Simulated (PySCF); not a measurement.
# C₃H₉NSi: core binding energies at several levels of theory, part 3 of 4

PySCF 2.14.0. Atoms count from 0.

### 8 Core-electron binding energies: SCAN, X2C

Job settings and geometry (Å):

```
{"job": {"kind": "xps", "basis": "pcX-1"}, "charge": 0, "multiplicity": 1}
C     -2.674918     0.164755     0.131701
C     -1.493093     0.470363    -0.404282
C     -0.307414    -0.445547    -0.436554
N      0.855731     0.169081     0.164272
Si     2.486805    -0.062219    -0.365034
H     -2.855329    -0.813195     0.591189
H     -3.507752     0.872824     0.127555
H     -1.328291     1.460906    -0.846149
H     -0.063842    -0.673716    -1.490942
H     -0.579382    -1.414091     0.029641
H      0.694739     0.492044     1.112192
H      3.089247    -1.406573    -0.064935
H      3.330110     0.969207     0.310231
H      2.528060     0.106199    -1.850900
```

Level: delta-SCF UKS SCAN, pcX-1 on the ionised atom, pcseg-1 elsewhere, spin-free X2C.

Output:

```text
ground state, core basis on atom 0 (C), 129 functions
  cycle   1  E = -464.37792539  |g| = 4.88e-01
  cycle   2  E = -464.31038019  |g| = 7.10e-01
  cycle   3  E = -464.43486259  |g| = 1.09e-01
  cycle   4  E = -464.43747023  |g| = 4.35e-02
  cycle   5  E = -464.43787852  |g| = 1.80e-02
  cycle   6  E = -464.43795504  |g| = 6.49e-03
  cycle   7  E = -464.43796451  |g| = 8.35e-04
  cycle   8  E = -464.43796568  |g| = 2.96e-04
  E(ground) = -464.47876695 Eh
hole in C 1s of atom 0
  cycle   1  E = -453.19755979  |g| = 1.50e+00
  cycle   2  E = -451.51812516  |g| = 2.05e+00
  cycle   3  E = -453.46525492  |g| = 7.66e-01
  cycle   4  E = -453.71083387  |g| = 3.52e-01
  cycle   5  E = -453.76379513  |g| = 1.28e-01
  cycle   6  E = -453.77064983  |g| = 3.01e-02
  cycle   7  E = -453.77120516  |g| = 1.02e-02
  cycle   8  E = -453.77126428  |g| = 4.71e-03
  cycle   9  E = -453.77127864  |g| = 2.15e-03
  cycle  10  E = -453.77128371  |g| = 1.12e-03
  cycle  11  E = -453.77128525  |g| = 4.12e-04
  E(ion) = -453.81132760 Eh   <S^2> = 0.7837   hole on atom = 1.000   binding energy = 290.276 eV
ground state, core basis on atom 1 (C), 129 functions
  cycle   1  E = -464.43768458  |g| = 6.04e-02
  cycle   2  E = -464.43430989  |g| = 1.26e-01
  cycle   3  E = -464.43856291  |g| = 7.57e-03
  cycle   4  E = -464.43857405  |g| = 4.86e-03
  cycle   5  E = -464.43857881  |g| = 1.19e-03
  cycle   6  E = -464.43857926  |g| = 3.46e-04
  E(ground) = -464.47926190 Eh
hole in C 1s of atom 1
  cycle   1  E = -453.18988042  |g| = 1.51e+00
  cycle   2  E = -451.03498702  |g| = 2.18e+00
  cycle   3  E = -453.49012555  |g| = 6.49e-01
  cycle   4  E = -453.65061325  |g| = 4.73e-01
  cycle   5  E = -453.74975953  |g| = 1.48e-01
  cycle   6  E = -453.76123581  |g| = 3.60e-02
  cycle   7  E = -453.76197573  |g| = 1.06e-02
  cycle   8  E = -453.76209272  |g| = 5.62e-03
  cycle   9  E = -453.76216293  |g| = 4.11e-03
  cycle  10  E = -453.76220500  |g| = 3.23e-03
  cycle  11  E = -453.76223880  |g| = 2.45e-03
  cycle  12  E = -453.76226127  |g| = 1.09e-03
  cycle  13  E = -453.76226731  |g| = 4.34e-04
  E(ion) = -453.80213580 Eh   <S^2> = 0.8200   hole on atom = 1.000   binding energy = 290.539 eV
ground state, core basis on atom 2 (C), 129 functions
  cycle   1  E = -464.43714511  |g| = 4.60e-02
  cycle   2  E = -464.43626945  |g| = 7.21e-02
  cycle   3  E = -464.43757222  |g| = 1.39e-02
  cycle   4  E = -464.43761826  |g| = 5.19e-03
  cycle   5  E = -464.43762410  |g| = 1.07e-03
  cycle   6  E = -464.43762648  |g| = 3.49e-04
  E(ground) = -464.47773351 Eh
hole in C 1s of atom 2
  cycle   1  E = -453.15820542  |g| = 1.51e+00
  cycle   2  E = -452.16594152  |g| = 2.00e+00
  cycle   3  E = -453.61987419  |g| = 4.48e-01
  cycle   4  E = -453.64836378  |g| = 3.49e-01
  cycle   5  E = -453.71591519  |g| = 7.19e-02
  cycle   6  E = -453.71847539  |g| = 1.70e-02
  cycle   7  E = -453.71863154  |g| = 6.11e-03
  cycle   8  E = -453.71865781  |g| = 3.75e-03
  cycle   9  E = -453.71867210  |g| = 2.10e-03
  cycle  10  E = -453.71867860  |g| = 1.31e-03
  cycle  11  E = -453.71868535  |g| = 1.03e-03
  cycle  12  E = -453.71869094  |g| = 8.14e-04
  cycle  13  E = -453.71870023  |g| = 4.73e-04
  E(ion) = -453.75750023 Eh   <S^2> = 0.7727   hole on atom = 1.000   binding energy = 291.712 eV
ground state, core basis on atom 3 (N), 129 functions
  cycle   1  E = -464.43802571  |g| = 4.80e-02
  cycle   2  E = -464.43748589  |g| = 6.82e-02
  cycle   3  E = -464.43844832  |g| = 8.17e-03
  cycle   4  E = -464.43845843  |g| = 4.97e-03
  cycle   5  E = -464.43846330  |g| = 3.97e-04
  E(ground) = -464.47708253 Eh
hole in N 1s of atom 3
  cycle   1  E = -448.87197690  |g| = 1.86e+00
  cycle   2  E = -447.96746879  |g| = 2.18e+00
  cycle   3  E = -449.46847823  |g| = 4.98e-01
  cycle   4  E = -449.51518811  |g| = 3.23e-01
  cycle   5  E = -449.57084786  |g| = 1.10e-01
  cycle   6  E = -449.57711508  |g| = 3.27e-02
  cycle   7  E = -449.57765094  |g| = 5.11e-03
  cycle   8  E = -449.57766521  |g| = 2.50e-03
  cycle   9  E = -449.57767121  |g| = 1.23e-03
  cycle  10  E = -449.57767305  |g| = 7.39e-04
  cycle  11  E = -449.57767552  |g| = 6.52e-04
  cycle  12  E = -449.57767846  |g| = 5.49e-04
  cycle  13  E = -449.57768417  |g| = 3.55e-04
  E(ion) = -449.61555889 Eh   <S^2> = 0.7668   hole on atom = 1.000   binding energy = 404.403 eV
ground state, core basis on atom 4 (Si), 141 functions
  cycle   1  E = -464.53568412  |g| = 1.85e-01
  cycle   2  E = -464.53509032  |g| = 7.12e-02
  cycle   3  E = -464.53445285  |g| = 8.44e-02
  cycle   4  E = -464.53609419  |g| = 1.08e-02
  cycle   5  E = -464.53610598  |g| = 6.43e-03
  cycle   6  E = -464.53611913  |g| = 2.91e-04
  E(ground) = -464.53475593 Eh
hole in Si 1s of atom 4
  cycle   1  E = -395.60757142  |g| = 4.35e+00
  cycle   2  E = -394.49658042  |g| = 2.37e+00
  cycle   3  E = -392.81156077  |g| = 2.07e+00
  cycle   4  E = -396.56371961  |g| = 4.19e-01
  cycle   5  E = -396.60429234  |g| = 3.25e-01
  cycle   6  E = -396.64951719  |g| = 1.20e-01
  cycle   7  E = -396.65711971  |g| = 2.36e-02
  cycle   8  E = -396.65722896  |g| = 2.02e-02
  cycle   9  E = -396.65744690  |g| = 3.97e-03
  cycle  10  E = -396.65745499  |g| = 1.08e-03
  cycle  11  E = -396.65745625  |g| = 3.17e-04
  E(ion) = -396.66490439 Eh   <S^2> = 0.7522   hole on atom = 1.000   binding energy = 1846.833 eV
hole in Si 2p of atom 4
  cycle   1  E = -460.26598265  |g| = 1.22e+00
  cycle   2  E = -459.21942478  |g| = 1.47e+00
  cycle   3  E = -460.33946619  |g| = 6.16e-01
  cycle   4  E = -460.57373430  |g| = 1.15e-01
  cycle   5  E = -460.57302173  |g| = 1.37e-01
  cycle   6  E = -460.58191131  |g| = 3.81e-02
  cycle   7  E = -460.58264160  |g| = 1.12e-02
  cycle   8  E = -460.58269340  |g| = 5.73e-03
  cycle   9  E = -460.58271190  |g| = 7.13e-04
  cycle  10  E = -460.58271238  |g| = 1.66e-04
  E(ion) = -460.59331644 Eh   <S^2> = 0.7518   hole on atom = 1.002   binding energy = 107.252 eV
  2p3/2 = 107.067 eV   2p1/2 = 107.689 eV
```

It took 25 s on 1 thread of Arm Neoverse V2, shared host; peak memory 0.51 GiB.

Binding energies by hole, beside the orbital energy of the ground state; the difference holds orbital relaxation and, for a density functional, its self-interaction error:

| hole | stands for | environment | ΔSCF (eV; 2p as the shell's mean) | −ε (eV) | ⟨S²⟩ |
| --- | --- | --- | --- | --- | --- |
| C1s on C0 | C0 | terminal =CH2 carbon | 290.28 | 273.5 | 0.784 |
| C1s on C1 | C1 | alkene CH | 290.54 | 273.7 | 0.820 |
| C1s on C2 | C2 | allylic sp3 CH2 bonded to N | 291.71 | 274.6 | 0.773 |
| N1s on N3 | N3 | nitrogen bonded to C, Si, H | 404.40 | 385.4 | 0.767 |
| Si1s on Si4 | Si4 | silicon bonded to N, 3 H | 1846.83 | 1793.4 | 0.752 |
| Si2p on Si4 | Si4 | silicon bonded to N, 3 H | 107.27 | 96.3 | 0.752 |

With the spin-orbit splitting: Si4 2p3/2 107.07, 2p1/2 107.69 eV. The table gives each 2p level as the mean over the whole 2p shell (two parts 2p3/2, one part 2p1/2), which differs a little from the single hole in the log.

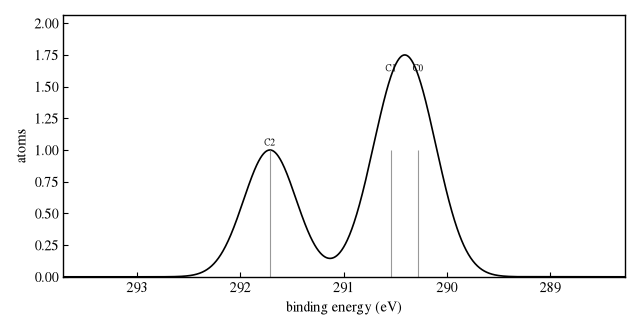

The C1s photoelectron lines, weighted by the number of atoms. Lines are broadened to a width of 0.60 eV (Gaussian).

### 9 Core-electron binding energies: SCAN, X2C

Settings changed since step 8:

```diff
@@ -1,2 +1,2 @@
-{"job": {"kind": "xps", "basis": "pcX-1"}, "charge": 0, "multiplicity": 1}
+{"job": {"kind": "xps", "basis": "def2-TZVP"}, "charge": 0, "multiplicity": 1}
 C     -2.674918     0.164755     0.131701
```

Method: delta-SCF UKS SCAN, def2-TZVP on the ionised atom, pcseg-1 elsewhere, spin-free X2C.

Output:

```text
ground state, core basis on atom 0 (C), 136 functions
  cycle   1  E = -464.39386027  |g| = 4.97e-01
  cycle   2  E = -464.32103804  |g| = 7.29e-01
  cycle   3  E = -464.45401032  |g| = 1.06e-01
  cycle   4  E = -464.45645318  |g| = 4.58e-02
  cycle   5  E = -464.45692690  |g| = 1.70e-02
  cycle   6  E = -464.45699765  |g| = 6.70e-03
  cycle   7  E = -464.45700903  |g| = 8.56e-04
  cycle   8  E = -464.45700767  |g| = 2.99e-04
  E(ground) = -464.49831236 Eh
hole in C 1s of atom 0
  cycle   1  E = -453.21532190  |g| = 1.46e+00
  cycle   2  E = -451.54630925  |g| = 1.92e+00
  cycle   3  E = -453.43660825  |g| = 8.02e-01
  cycle   4  E = -453.71183218  |g| = 3.49e-01
  cycle   5  E = -453.76719181  |g| = 1.35e-01
  cycle   6  E = -453.77491765  |g| = 3.97e-02
  cycle   7  E = -453.77588958  |g| = 1.27e-02
  cycle   8  E = -453.77598319  |g| = 4.86e-03
  cycle   9  E = -453.77600469  |g| = 2.47e-03
  cycle  10  E = -453.77601185  |g| = 1.36e-03
  cycle  11  E = -453.77601475  |g| = 5.37e-04
  cycle  12  E = -453.77601584  |g| = 2.33e-04
  E(ion) = -453.81621831 Eh   <S^2> = 0.7836   hole on atom = 1.000   binding energy = 290.675 eV
ground state, core basis on atom 1 (C), 136 functions
  cycle   1  E = -464.45757435  |g| = 3.35e-02
  cycle   2  E = -464.45656174  |g| = 6.96e-02
  cycle   3  E = -464.45787098  |g| = 6.02e-03
  cycle   4  E = -464.45787961  |g| = 2.55e-03
  cycle   5  E = -464.45787908  |g| = 7.52e-04
  cycle   6  E = -464.45788041  |g| = 3.27e-04
  E(ground) = -464.49909474 Eh
hole in C 1s of atom 1
  cycle   1  E = -453.20792654  |g| = 1.47e+00
  cycle   2  E = -451.05436200  |g| = 2.07e+00
  cycle   3  E = -453.46484687  |g| = 6.83e-01
  cycle   4  E = -453.66230265  |g| = 4.58e-01
  cycle   5  E = -453.75462162  |g| = 1.48e-01
  cycle   6  E = -453.76630198  |g| = 3.82e-02
  cycle   7  E = -453.76722412  |g| = 1.07e-02
  cycle   8  E = -453.76735176  |g| = 5.80e-03
  cycle   9  E = -453.76743968  |g| = 4.04e-03
  cycle  10  E = -453.76750656  |g| = 3.71e-03
  cycle  11  E = -453.76754904  |g| = 2.49e-03
  cycle  12  E = -453.76757725  |g| = 1.79e-03
  cycle  13  E = -453.76758129  |g| = 5.53e-04
  cycle  14  E = -453.76758167  |g| = 2.26e-04
  E(ion) = -453.80755509 Eh   <S^2> = 0.8252   hole on atom = 1.000   binding energy = 290.932 eV
ground state, core basis on atom 2 (C), 136 functions
  cycle   1  E = -464.45676502  |g| = 2.62e-02
  cycle   2  E = -464.45635758  |g| = 4.60e-02
  cycle   3  E = -464.45691678  |g| = 7.61e-03
  cycle   4  E = -464.45693147  |g| = 2.94e-03
  cycle   5  E = -464.45693271  |g| = 6.32e-04
  cycle   6  E = -464.45693311  |g| = 2.67e-04
  E(ground) = -464.49748303 Eh
hole in C 1s of atom 2
  cycle   1  E = -453.17719311  |g| = 1.47e+00
  cycle   2  E = -452.20754596  |g| = 1.89e+00
  cycle   3  E = -453.60359102  |g| = 4.89e-01
  cycle   4  E = -453.65393896  |g| = 3.52e-01
  cycle   5  E = -453.72273571  |g| = 6.54e-02
  cycle   6  E = -453.72489713  |g| = 1.78e-02
  cycle   7  E = -453.72507795  |g| = 5.80e-03
  cycle   8  E = -453.72511080  |g| = 3.27e-03
  cycle   9  E = -453.72512137  |g| = 2.18e-03
  cycle  10  E = -453.72512809  |g| = 1.51e-03
  cycle  11  E = -453.72513847  |g| = 1.11e-03
  cycle  12  E = -453.72514313  |g| = 9.24e-04
  cycle  13  E = -453.72515757  |g| = 5.79e-04
  cycle  14  E = -453.72515858  |g| = 4.00e-04
  E(ion) = -453.76401688 Eh   <S^2> = 0.7737   hole on atom = 1.000   binding energy = 292.072 eV
ground state, core basis on atom 3 (N), 136 functions
  cycle   1  E = -464.46907550  |g| = 2.02e-02
  cycle   2  E = -464.46906171  |g| = 2.10e-02
  cycle   3  E = -464.46915675  |g| = 5.14e-03
  cycle   4  E = -464.46916231  |g| = 2.99e-03
  cycle   5  E = -464.46916473  |g| = 7.43e-04
  cycle   6  E = -464.46916401  |g| = 2.38e-04
  E(ground) = -464.50835368 Eh
hole in N 1s of atom 3
  cycle   1  E = -448.89788400  |g| = 1.81e+00
  cycle   2  E = -448.01428039  |g| = 2.02e+00
  cycle   3  E = -449.44806874  |g| = 5.54e-01
  cycle   4  E = -449.52813434  |g| = 3.20e-01
  cycle   5  E = -449.58143570  |g| = 1.18e-01
  cycle   6  E = -449.58870737  |g| = 3.28e-02
  cycle   7  E = -449.58923407  |g| = 4.85e-03
  cycle   8  E = -449.58924766  |g| = 2.64e-03
  cycle   9  E = -449.58925385  |g| = 1.19e-03
  cycle  10  E = -449.58925592  |g| = 7.33e-04
  cycle  11  E = -449.58925786  |g| = 6.40e-04
  cycle  12  E = -449.58926044  |g| = 5.40e-04
  cycle  13  E = -449.58926636  |g| = 3.69e-04
  E(ion) = -449.62710366 Eh   <S^2> = 0.7658   hole on atom = 1.000   binding energy = 404.939 eV
ground state, core basis on atom 4 (Si), 138 functions
  cycle   1  E = -464.48472096  |g| = 4.47e-02
  cycle   2  E = -464.48477431  |g| = 3.02e-02
  cycle   3  E = -464.48488659  |g| = 5.53e-03
  cycle   4  E = -464.48489527  |g| = 1.79e-03
  cycle   5  E = -464.48489534  |g| = 8.92e-04
  cycle   6  E = -464.48489418  |g| = 2.90e-04
  E(ground) = -464.48434637 Eh
hole in Si 1s of atom 4
  cycle   1  E = -395.53822626  |g| = 2.95e+00
  cycle   2  E = -394.19822149  |g| = 2.06e+00
  cycle   3  E = -392.83855374  |g| = 1.92e+00
  cycle   4  E = -396.39869230  |g| = 3.31e-01
  cycle   5  E = -396.43758007  |g| = 2.47e-01
  cycle   6  E = -396.46324773  |g| = 9.99e-02
  cycle   7  E = -396.46876171  |g| = 2.09e-02
  cycle   8  E = -396.46891271  |g| = 1.71e-02
  cycle   9  E = -396.46905833  |g| = 5.15e-03
  cycle  10  E = -396.46907210  |g| = 1.33e-03
  cycle  11  E = -396.46907308  |g| = 4.32e-04
  E(ion) = -396.47696485 Eh   <S^2> = 0.7520   hole on atom = 1.000   binding energy = 1850.575 eV
hole in Si 2p of atom 4
  cycle   1  E = -460.21476297  |g| = 1.18e+00
  cycle   2  E = -458.87033295  |g| = 1.50e+00
  cycle   3  E = -460.21085940  |g| = 6.94e-01
  cycle   4  E = -460.51273017  |g| = 1.40e-01
  cycle   5  E = -460.51531414  |g| = 1.58e-01
  cycle   6  E = -460.52707905  |g| = 4.08e-02
  cycle   7  E = -460.52786873  |g| = 1.42e-02
  cycle   8  E = -460.52795245  |g| = 7.72e-03
  cycle   9  E = -460.52798428  |g| = 7.61e-04
  cycle  10  E = -460.52798478  |g| = 2.50e-04
  E(ion) = -460.54040634 Eh   <S^2> = 0.7517   hole on atom = 1.003   binding energy = 107.320 eV
  2p3/2 = 107.136 eV   2p1/2 = 107.748 eV
```

Wall time 29 s (1 thread of Arm Neoverse V2, shared host); peak memory 0.51 GiB.

Binding energies by hole, beside the orbital energy of the ground state; the difference holds orbital relaxation and, for a density functional, its self-interaction error:

| hole | stands for | environment | ΔSCF (eV; 2p as the shell's mean) | −ε (eV) | ⟨S²⟩ |
| --- | --- | --- | --- | --- | --- |
| C1s on C0 | C0 | terminal =CH2 carbon | 290.67 | 273.5 | 0.784 |
| C1s on C1 | C1 | alkene CH | 290.93 | 273.7 | 0.825 |
| C1s on C2 | C2 | allylic sp3 CH2 bonded to N | 292.07 | 274.6 | 0.774 |
| N1s on N3 | N3 | nitrogen bonded to C, Si, H | 404.94 | 385.5 | 0.766 |
| Si1s on Si4 | Si4 | silicon bonded to N, 3 H | 1850.58 | 1794.4 | 0.752 |
| Si2p on Si4 | Si4 | silicon bonded to N, 3 H | 107.34 | 96.3 | 0.752 |

With the spin-orbit splitting: Si4 2p3/2 107.14, 2p1/2 107.75 eV. The table gives each 2p level as the mean over the whole 2p shell (two parts 2p3/2, one part 2p1/2), which differs a little from the single hole in the log.

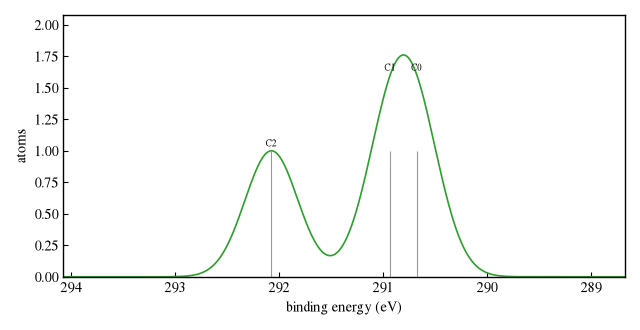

The C1s photoelectron lines, weighted by the number of atoms. Lines are broadened to a width of 0.60 eV (Gaussian).

(Part 3 of 4 ends here.)
